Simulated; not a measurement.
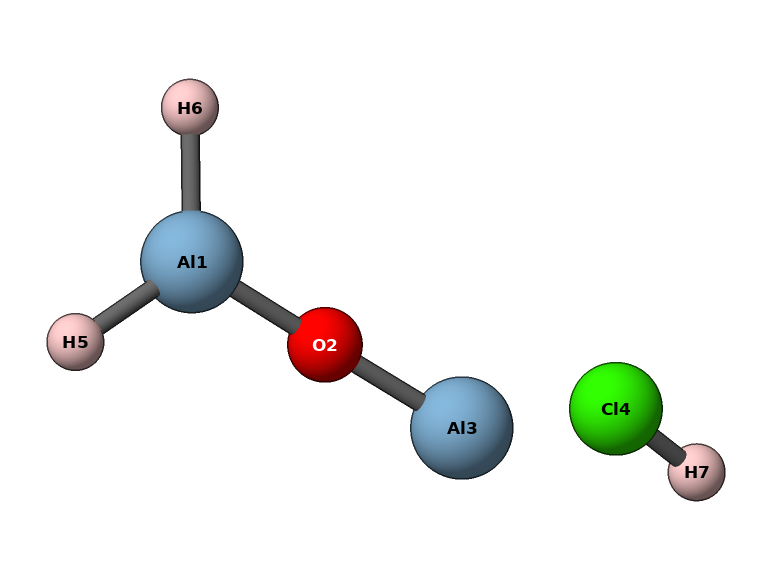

The questions are on Mulliken charges. Computed geometry: PBE-D4/def2-SVP optimisation. No frequency run is at hand to confirm it as a minimum. Level of theory: RKS PBE-D4/def2-SVP.

Give the Mulliken charges atom by atom.

| atom | value (e) |
| --- | --- |
| Al1 | 0.58 |
| O2 | −0.57 |
| Al3 | 0.24 |
| Cl4 | −0.10 |
| H5 | −0.16 |
| H6 | −0.16 |
| H7 | 0.16 |

Mulliken values depend strongly on the basis set and can even reverse the polarity of a bond.

Cost: a run of the calculation behind this (7 atoms in its input) took 29 s of wall time on 2 threads of Arm Neoverse V2. The host was shared with other jobs. The program was a development build.
